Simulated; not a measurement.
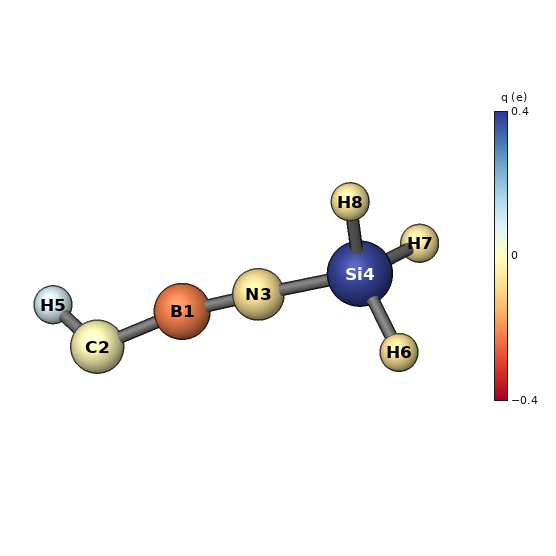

Atoms are coloured by their Mulliken charges. The computed structure is the end point of a PBE-D4/def2-SVP optimisation. No frequency run is at hand to confirm it as a minimum. Properties computed with RKS PBE-D4/def2-SVP.

> Which atom carries the highest charge (most positive or least negative)?

Si4 (0.38 e).

> And the lowest?

B1 (−0.21 e).

Give the Mulliken charges atom by atom.

```csv
atom,value (e)
B1,−0.21
C2,−0.01
N3,−0.07
Si4,0.38
H5,0.09
H6,−0.07
H7,−0.06
H8,−0.05
```

Mulliken values depend strongly on the basis set and can even reverse the polarity of a bond.

Time and hardware: the run behind this (8 atoms in its input) took 30 s on 2 threads of Arm Neoverse V1. The host was shared, and the program was a development build.
